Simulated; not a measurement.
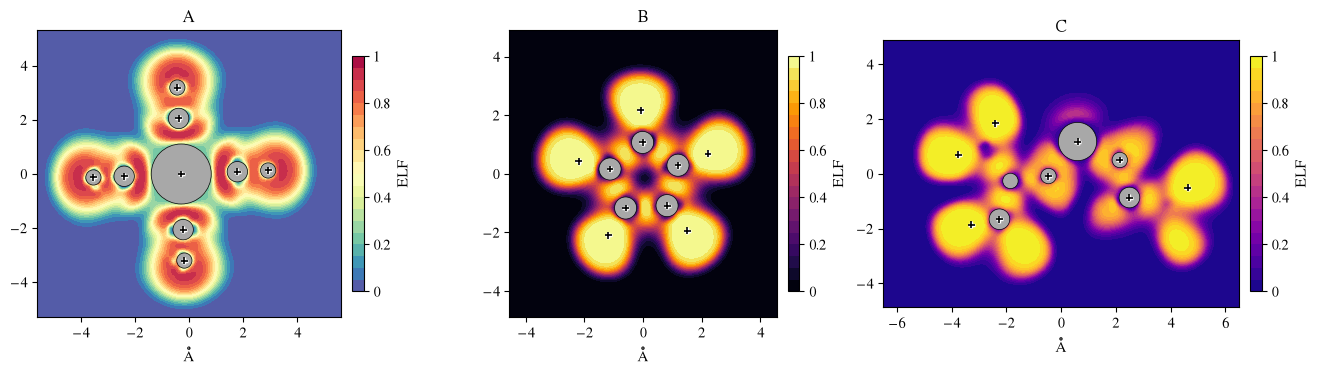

The electron localisation function of 3 systems, each on a plane through atoms (crosses mark nuclei in the plane; grey discs cover the cores).

Method: UKS PBE0-D4/def2-TZVP.

System 1: C$_{12}$H$_{10}$HfN$_{2}$ (charge −1, doublet), the plane of atoms C3, C4 and H9. Geometry: PBE-D4/def2-SVP; core potentials replace the inner electrons of Hf.

```xyz
25

Hf    0.3145    0.0420    0.0016
C    -1.5656   -0.2187    1.5678
C    -0.8706    0.9661    1.9890
C     0.4026    0.5556    2.5036
C     0.4945   -0.8574    2.4008
C    -0.7130   -1.3489    1.8147
H    -2.5908   -0.2585    1.1817
H    -1.2451    1.9960    1.9480
H     1.1933    1.2252    2.8608
H     1.3695   -1.4629    2.6628
H    -0.9466   -2.4007    1.6080
C    -1.5663   -0.1459   -1.5719
C    -0.6209   -1.1478   -1.9808
C     0.5292   -0.4671   -2.4969
C     0.3031    0.9312   -2.4044
C    -0.9882    1.1450   -1.8273
H    -2.5764   -0.3342   -1.1898
H    -0.7556   -2.2352   -1.9306
H     1.4510   -0.9460   -2.8464
H     1.0214    1.7155   -2.6690
H    -1.4530    2.1196   -1.6332
C     1.6330    1.8778    0.0968
N     2.2381    2.8946    0.1545
C     2.0494   -1.4073   -0.0922
N     2.8925   -2.2378   -0.1476
```

System 2: C$_{8}$H$_{20}$O$_{2}$Si (SiMe2(OiPr)2) (charge +1, doublet), the plane of atoms Si1, O21 and C22. Geometry: r2SCAN-D4/def2-SVP.

```xyz
31

Si    0.7778   -0.5604    0.5132
C     0.7926   -0.9754    2.3445
H     1.2175   -1.9791    2.4912
H    -0.2359   -0.9439    2.7340
H     1.4157   -0.2253    2.8574
C     2.4739   -0.6391   -0.2895
H     2.8550   -1.6670   -0.1963
H     3.1391    0.0635    0.2352
H     2.3931   -0.3604   -1.3501
O    -0.0211    0.8471    0.1830
C    -0.0520    2.1516    0.7940
C    -0.9605    3.0311   -0.0358
C     1.3603    2.6990    0.9554
H    -0.4959    2.0104    1.8035
H    -0.5356    3.1839   -1.0408
H    -1.0773    4.0132    0.4445
H    -1.9571    2.5775   -0.1402
H     1.9815    2.0585    1.6030
H     1.8463    2.7958   -0.0288
H     1.3215    3.6948    1.4207
O    -0.1111   -1.7949   -0.2112
C    -1.3493   -1.6933   -0.8888
C    -2.0380   -3.0344   -0.8858
C    -1.0741   -1.1485   -2.3146
H    -1.9498   -0.9047   -0.3800
H    -1.4325   -3.7879   -1.4135
H    -3.0121   -2.9567   -1.3902
H    -2.2002   -3.3818    0.1450
H    -0.6101   -0.1532   -2.2743
H    -0.4211   -1.8521   -2.8511
H    -2.0406   -1.0683   -2.8338
```

System 3: C$_{7}$H$_{6}$MoO$_{5}$Se (charge +1, doublet), the plane of atoms C13, Mo1 and C17. Geometry: r2SCAN-D4/def2-SVP; core potentials replace the inner electrons of Mo.

```yaml
atoms:
  - { symbol: Mo, position_ang: [0.7259, -0.0303, -1.1171] }
  - { symbol: Se, position_ang: [0.2609, 0.0104, 1.4469] }
  - { symbol: C, position_ang: [-0.9270, -1.4387, 1.9798] }
  - { symbol: C, position_ang: [-0.8549, 1.5279, 1.9442] }
  - { symbol: H, position_ang: [-1.8809, -1.3551, 1.4408] }
  - { symbol: H, position_ang: [-1.0812, -1.3653, 3.0648] }
  - { symbol: H, position_ang: [-0.4219, -2.3822, 1.7350] }
  - { symbol: H, position_ang: [-1.8125, 1.4774, 1.4079] }
  - { symbol: H, position_ang: [-1.0109, 1.4888, 3.0308] }
  - { symbol: H, position_ang: [-0.3052, 2.4396, 1.6762] }
  - { symbol: C, position_ang: [0.7078, -0.0552, -3.1643] }
  - { symbol: O, position_ang: [0.6724, -0.0684, -4.3045] }
  - { symbol: C, position_ang: [2.8355, -0.0908, -1.1282] }
  - { symbol: O, position_ang: [3.9712, -0.1242, -1.1793] }
  - { symbol: C, position_ang: [-1.3488, 0.0271, -1.2441] }
  - { symbol: O, position_ang: [-2.4889, 0.0594, -1.2817] }
  - { symbol: C, position_ang: [0.7954, 2.0250, -1.1123] }
  - { symbol: O, position_ang: [0.8287, 3.1683, -1.1022] }
  - { symbol: C, position_ang: [0.6819, -2.0855, -1.0647] }
  - { symbol: O, position_ang: [0.6525, -3.2284, -1.0282] }
```

Question: Match each panel to its system.

Answer: Panel A is system 3, C$_{7}$H$_{6}$MoO$_{5}$Se: the plane holds Mo, C and O. C–O (1.14 Å): the ELF peaks at about 0.85 between the atoms (a multiple bond). Panel B is system 1, C$_{12}$H$_{10}$HfN$_{2}$: the plane holds C and H. C–C (1.44 Å): the ELF peaks at about 0.95 between the atoms; a covalent bond. Panel C is system 2, C$_{8}$H$_{20}$O$_{2}$Si: the plane holds Si, O, C and H. C–O (1.42 Å): the ELF peaks at about 0.85 between the atoms, as expected for a shared but strongly polarised pair.

Cost: 3 timed runs behind this (PBE0-D4/def2-TZVP single point; inputs of 20 to 31 atoms) took 3.3 to 9 s of wall time each, on one NVIDIA H100 GPU, with 2 threads of AMD EPYC 7R13. Launch command of the longest: `dft run in.yaml --threads 2 --pin off --events-out ev --progress --plain --max-ram 22528MiB --backend cuda --devices 0, --max-vram 18GiB`. The hosts and some GPUs were shared, and the program was a development build.
